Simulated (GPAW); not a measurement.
# C2H3F2: property calculation

The run: property calculation of C2H3F2, multiplicity 2. Method and program: PBE/real-space grid, UKS, scalar-relativistic datasets (GPAW 26.7.0).

The geometry comes from this level: GFN2-xTB.

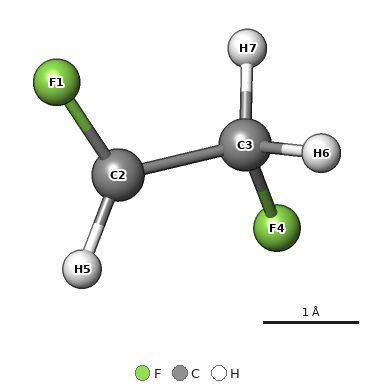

Figure 1. The structure as given in the input (ball-and-stick view, seen at a tilt; atoms are numbered from 1 in the order of the input).

## Input (calc.py)
```python
import numpy as np
from ase.io import read
from ase.units import Debye
from gpaw import GPAW

atoms = read('c2h3f2.sdf')
atoms.center(vacuum=4.5)
atoms.set_initial_magnetic_moments([0.25, 0.25, 0.25, 0.25, 0.0, 0.0, 0.0])

calculator = GPAW(mode='fd',
                  h=0.18,
                  xc='PBE',
                  occupations={'name': 'fermi-dirac', 'width': 0.0, 'fixmagmom': True},
                  maxiter=150,
                  symmetry='off',
                  txt='-')
atoms.calc = calculator

energy = atoms.get_potential_energy()
print(f'Energy: {energy:.5f} eV')
forces = atoms.get_forces()
print('Forces (eV/Ang)')
for symbol, f in zip(atoms.symbols, forces):
    print(f'{symbol:2} {f[0]:9.4f} {f[1]:9.4f} {f[2]:9.4f}')
dipole = atoms.get_dipole_moment() / Debye
print(f'Dipole                  {np.linalg.norm(dipole):.3f} D')
print('Moments:', atoms.get_magnetic_moments().round(3))
```

## File c2h3f2.sdf
```

     RDKit          3D

  7  6  0  0  0  0  0  0  0  0999 V2000
   -0.9291    1.3592   -0.9084 F   0  0  0  0  0  0  0  0  0  0  0  0
   -0.7770    0.1720   -0.3064 C   0  0  0  0  0  3  0  0  0  0  0  0
    0.5693   -0.1603    0.1910 C   0  0  0  0  0  0  0  0  0  0  0  0
    0.6958   -1.5167    0.3478 F   0  0  0  0  0  0  0  0  0  0  0  0
   -1.6873   -0.3021    0.0098 H   0  0  0  0  0  0  0  0  0  0  0  0
    0.7875    0.2780    1.1834 H   0  0  0  0  0  0  0  0  0  0  0  0
    1.3407    0.1699   -0.5172 H   0  0  0  0  0  0  0  0  0  0  0  0
  2  1  1  0
  3  2  1  0
  4  3  1  0
  5  2  1  0
  6  3  1  0
  7  3  1  0
M  RAD  1   2   2
M  END
$$$$
```

Launch command:
```bash
python calc.py > calc.log
```

## Output
```
__  _  _
 | _ |_)|_||  |
 |__||  | ||/\| - 26.7.0

units:  Angstrom and eV
cores:  1
OpenMP: False

Versions:
  Python: 3.12.14
  ASE:    3.29.0
  Numpy:  2.5.5
  Scipy:  1.18.1
  Libxc:  7.0.0

        _gpaw.cpython-312-aarch64-linux-gnu.so

Input parameters:
  mode=FD(),
  h=0.18,
  maxiter=150,
  occupations=Occupations(name='fermi-dirac', width=0.0, fixmagmom=True),
  symmetry=Symmetry(point_group=False, time_reversal=False),
  xc=XC(name='PBE')

Diagonalizing LCAO Hamiltonian
Converting LCAO to fd mode
        .-----------------------------.
       /|                             |
      / |                             |
     /  |                             |
    /   |                             |
   /    |                             |
  /     |                             |
 *      |                             |
 |      |                             |
 |      |             H               |
 |      |            C                |
 |      |       H C  F H              |
 |      |                             |
 |      |                             |
 |      .-----------------------------.
 |     /                             /
 |    /                             /
 |   /                             /
 |  /                             /
 | /                             /
 |/                             /
 *-----------------------------*

Atoms  # Å, Bohr magnetons
|   | symbol |        x |        y |        z |    initial magnetic moments |
|---|--------|----------|----------|----------|-----------------------------|
| 0 |      F | 5.258200 | 7.375900 | 4.500000 | ( 0.0000,  0.0000,  0.2500) |
| 1 |      C | 5.410300 | 6.188700 | 5.102000 | ( 0.0000,  0.0000,  0.2500) |
| 2 |      C | 6.756600 | 5.856400 | 5.599400 | ( 0.0000,  0.0000,  0.2500) |
| 3 |      F | 6.883100 | 4.500000 | 5.756200 | ( 0.0000,  0.0000,  0.2500) |
| 4 |      H | 4.500000 | 5.714600 | 5.418200 | ( 0.0000,  0.0000,  0.0000) |
| 5 |      H | 6.974800 | 6.294700 | 6.591800 | ( 0.0000,  0.0000,  0.0000) |
| 6 |      H | 7.528000 | 6.186600 | 4.891200 | ( 0.0000,  0.0000,  0.0000) |

Unit cell  # Å
| periodic |         x |         y |         z |   lengths |    angles |
|----------|-----------|-----------|-----------|-----------|-----------|
|       no | 12.028000 |  0.000000 |  0.000000 | 12.028000 | 90.000000 |
|       no |  0.000000 | 11.875900 |  0.000000 | 11.875900 | 90.000000 |
|       no |  0.000000 |  0.000000 | 11.091800 | 11.091800 | 90.000000 |

Number of symmetries: 1
Symmetry operations  # r_c * U_cc + t_c -> r_c
|   | kind |            matrix            |
|---|------|------------------------------|
| 0 |  E   |  1, 0, 0,  0, 1, 0,  0, 0, 1 |

BZ-sampling:
  Number of BZ points: 1
  Number of IBZ points: 1

  Monkhorst-Pack size: [1, 1, 1]
  Monkhorst-Pack shift: [0, 0, 0]

K-points  # in reciprocal-cell coordinates
|   |                                coordinates |     weight |
|---|--------------------------------------------|------------|
| 0 | (  0.00000000,   0.00000000,   0.00000000) | 1.00000000 |

Uniform wave function grid shape: (np.int64(67), np.int64(63), np.int64(59))
Spin-components: 2 (collinear spins)
Bands:           19
Projectors:      29
Spin-degeneracy: 1
Datatype:        float64

  Storage: CPU
  Wave functions: 75_707_856 bytes (75_707_856 per core)

Parallelization:
  kpt:    1
  domain: 1
  band:   1

Density:
  Valence electrons: 25.0
  Components: 2
  Grid points: [68 64 60]
  Charge: 0.0  # |e|

Potential:
  Grid points: [68 64 60]

species:
  F:
    name:    Fluorine
    Z:       9.0
    valence: 7
    core:    2
    charge:  0.0  # [|e|]
    file:    F.PBE.gz
    compensation charges:
      type: gauss
      rc: 0.20  # [Å]
      lmax: 2
    cutoffs:
      filter: 1.14  # [Å]
      core: 0.74  # [Å]
    projectors
    | kind |    occ | energy [eV] | rcut [Å] |
    |------|--------|-------------|----------|
    |   2s |  2.000 |     -29.898 |    0.635 |
    |   2p |  5.000 |     -11.110 |    0.635 |
    |    s |        |      -2.687 |    0.635 |
    |    p |        |      16.102 |    0.635 |
    |    d |        |       0.000 |    0.635 |

    Using partial waves for F as LCAO basis

  C:
    name:    Carbon
    Z:       6.0
    valence: 4
    core:    2
    charge:  0.0  # [|e|]
    file:    C.PBE.gz
    compensation charges:
      type: gauss
      rc: 0.20  # [Å]
      lmax: 2
    cutoffs:
      filter: 1.14  # [Å]
      core: 1.14  # [Å]
    projectors
    | kind |    occ | energy [eV] | rcut [Å] |
    |------|--------|-------------|----------|
    |   2s |  2.000 |     -13.751 |    0.635 |
    |   2p |  2.000 |      -5.284 |    0.635 |
    |    s |        |      13.461 |    0.635 |
    |    p |        |      21.927 |    0.635 |
    |    d |        |       0.000 |    0.635 |

    Using partial waves for C as LCAO basis

  H:
    name:    Hydrogen
    Z:       1.0
    valence: 1
    core:    0
    charge:  0.0  # [|e|]
    file:    H.PBE.gz
    compensation charges:
      type: gauss
      rc: 0.15  # [Å]
      lmax: 2
    cutoffs:
      filter: 0.85  # [Å]
      core: 0.53  # [Å]
    projectors
    | kind |    occ | energy [eV] | rcut [Å] |
    |------|--------|-------------|----------|
    |   1s |  1.000 |      -6.494 |    0.476 |
    |    s |        |      20.717 |    0.476 |
    |    p |        |       0.000 |    0.476 |

    Using partial waves for H as LCAO basis

Reference energy: -7520.888288  # eV

eigensolver:
  PPCG
  Converge bands: occupied
  niter=2

density mixing:
  MSR1-Mixer
  Pratt-step length: 0.05
  Maximum mixing coefficient: 0.75
  Old densities: 10
  SVD Regularization: 0.005
  Good broyden scale: 1.0
  Trust region scale: 1.0
  Backstep threshold: 4.0
  History deletion threshold: 6.0
  Fourier metric: weight=20.0, sigma=0.015

occupation numbers:
  Fixed magnetic moment: 1.000
  # Zero width

FastPoissonSolver using
    Stencil: 6*3+1=19 point O(h^6) finite-difference Laplacian
    FFT axes: []
    FST axes: [np.int64(2), np.int64(1), np.int64(0)]

xc functional:
  name: PBE with 2 nearest neighbor stencil
interpolation: tri-quintic # 5. degree polynomial

Initialization done in: 2.324 s

convergence criteria:
- Maximum [total energy] change in last 3 cyles: 0.0005 eV / valence electron
- Maximum integral of absolute [dens]ity change: 0.0001 electrons / valence electron
- Maximum integral of absolute [eigenst]ate change: 4e-08 eV^2 / valence electron
maximum number of iterations: 150

SCF iterations
|iter     |     time |      energy | eigst |  dens |  magmom |
|---------|----------|-------------|-------|-------|---------|
|iter:   1| 00:00:05 |  -37.068741 | +1.16 |       |  +0.9988|
|iter:   2| 00:00:08 |  -36.894097 | -0.20 | -0.72 |  +0.9989|
|iter:   3| 00:00:11 |  -35.478257 | +0.11 | -0.75 |  +0.9997|
|iter:   4| 00:00:14 |  -35.492086 | -0.57 | -1.32 |  +0.9999|
|iter:   5| 00:00:17 |  -35.504891 | -1.52 | -1.71 |  +1.0000|
|iter:   6| 00:00:20 |  -35.507330 | -2.15 | -2.18 |  +1.0000|
|iter:   7| 00:00:23 |  -35.507999c| -2.83 | -2.51 |  +1.0000|
|iter:   8| 00:00:26 |  -35.508102c| -3.40 | -3.02 |  +1.0000|
|iter:   9| 00:00:29 |  -35.508123c| -4.07 | -3.34 |  +1.0000|
|iter:  10| 00:00:32 |  -35.508130c| -4.41 | -3.66 |  +1.0000|
|iter:  11| 00:00:36 |  -35.508132c| -5.17 | -4.06c|  +1.0000|
|iter:  12| 00:00:39 |  -35.508132c| -5.75 | -4.47c|  +1.0000|
|iter:  13| 00:00:42 |  -35.508132c| -6.30 | -4.80c|  +1.0000|
|iter:  14| 00:00:45 |  -35.508132c| -6.95 | -5.16c|  +1.0000|
|iter:  15| 00:00:48 |  -35.508132c| -7.75c| -5.64c|  +1.0000|

Converged in 15 steps
SCF loop duration: 44.847 s (2.990 s/step)
Energy contributions relative to reference atoms: (reference = -7520.888288)

Energy contributions:
  Kinetic:          39.920120
  Coulomb:         -41.663926
  Zero:              0.619525
  External:          0.000000
  Xc:              -34.383851
  Entropy:           0.000000
  Spinorbit:         0.000000
  ----------------------------
  Free energy:     -35.508132
  Extrapolated:    -35.508132

dipole moment: (0.006240, 0.144521, 0.118647)  # |e|*Ang

Total magnetic moment: (0.000000, 0.000000, 1.000000)

Local magnetic moments
|        x |        y |         z |
|----------|----------|-----------|
| 0.000000 | 0.000000 |  0.084125 |  # F    0
| 0.000000 | 0.000000 |  0.298268 |  # C    1
| 0.000000 | 0.000000 | -0.011302 |  # C    2
| 0.000000 | 0.000000 |  0.005410 |  # F    3
| 0.000000 | 0.000000 | -0.005461 |  # H    4
| 0.000000 | 0.000000 |  0.022288 |  # H    5
| 0.000000 | 0.000000 |  0.009152 |  # H    6

Fermi levels: -1.543, -3.771
Eigenvalues  # (at kpt = [0.000, 0.000, 0.000])
| band index |      eig [eV] | occ [0-1] |      eig [eV] | occ [0-1] |
|------------|---------------|-----------|---------------|-----------|
|          0 |       -31.286 |     1.000 |       -31.084 |     1.000 |
|        ... |               |           |               |           |
|          5 |       -12.926 |     1.000 |       -12.787 |     1.000 |
|          6 |       -12.666 |     1.000 |       -12.409 |     1.000 |
|          7 |       -11.869 |     1.000 |       -11.771 |     1.000 |
|          8 |       -11.397 |     1.000 |       -10.934 |     1.000 |
|          9 |        -9.844 |     1.000 |        -9.754 |     1.000 |
|         10 |        -8.460 |     1.000 |        -8.372 |     1.000 |
|         11 |        -8.424 |     1.000 |        -8.305 |     1.000 |
|         12 |        -4.773 |     1.000 |        -2.769 |     0.000 |
|         13 |        -0.318 |     0.000 |        -0.170 |     0.000 |
|         14 |        -0.282 |     0.000 |        -0.157 |     0.000 |
|         15 |         0.185 |     0.000 |         0.328 |     0.000 |
|         16 |         0.527 |     0.000 |         0.703 |     0.000 |
|         17 |         1.280 |     0.000 |         1.398 |     0.000 |
|         18 |         1.486 |     0.000 |         1.618 |     0.000 |

Gap: 2.451 eV
Transition (v -> c):
  (s=1, k=0, n=12, [0.00, 0.00, 0.00]) -> (s=0, k=0, n=13, [0.00, 0.00, 0.00])
No difference between direct/indirect transitions
vacuum-level: 0.000  # V
Energy: -35.50813 eV

Forces  # eV/Ang
|        x |        y |        z |
|----------|----------|----------|
| -0.09165 |  0.33271 | -0.06230 |  # F    0
|  0.21560 | -0.23100 | -0.10910 |  # C    1
|  0.13906 |  0.72613 |  0.09511 |  # C    2
| -0.06576 | -1.08412 |  0.26108 |  # F    3
| -0.46844 | -0.21127 |  0.20807 |  # H    4
|  0.04786 |  0.19645 |  0.05656 |  # H    5
|  0.08577 |  0.28976 | -0.11008 |  # H    6

Force computation time: 0.094  # s
Forces (eV/Ang)
F    -0.0916    0.3327   -0.0623
C     0.2156   -0.2310   -0.1091
C     0.1391    0.7261    0.0951
F    -0.0658   -1.0841    0.2611
H    -0.4684   -0.2113    0.2081
H     0.0479    0.1965    0.0566
H     0.0858    0.2898   -0.1101
Dipole                  0.899 D
Moments: [ 0.084  0.298 -0.011  0.005 -0.005  0.022  0.009]
```

## Key numbers

```csv
quantity,value
outcome,converged
energy relative to the program's reference atoms,−35.5081 eV
largest force,1.117 eV/Å
dipole moment,0.90 D
hardware,"1 thread of Arm Neoverse V1, 24 GiB of memory available, shared host"
wall time,48 s
peak memory,0.95 GiB
```
